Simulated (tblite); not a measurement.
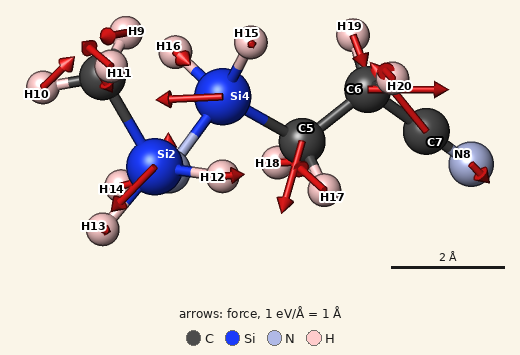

Starting geometry of C4H12N2Si2 with the computed forces as red arrows. Style: ball-and-stick. Shown from a free direction.

Theory: tblite, GFN2-xTB geometry optimisation, gas phase. 

Is this structure relaxed? If not, where do the atoms go?

It isn't relaxed: the largest force vector, on a C atom, is 1.67 eV/Å. The final displacements have little in common with the starting forces (cosine between the two patterns 0.20). Over 161 geometry steps the energy falls by 14.2 kcal/mol. The atom that moves furthest after the best rigid fit is an H atom (1.79 Å). By element the largest moves are H 1.79 Å, N 0.77 Å, C 0.61 Å, Si 0.57 Å. Among the contacts that change: N–Si 1.765 → 1.724 Å, C–H 1.130 → 1.091 Å, H–Si 1.507 → 1.470 Å, C–C 1.476 → 1.440 Å. Among the angles between lasting bonds that change: Si–N–Si 114.7° → 130.5°, H–C–H 114.3° → 107.8°, N–Si–H 114.9° → 109.2°. Among other motions, groups turn about C–Si by about 25°, C–Si by about 20°. Cost: 2.5 s on 1 thread of Arm Neoverse N1 (shared host).
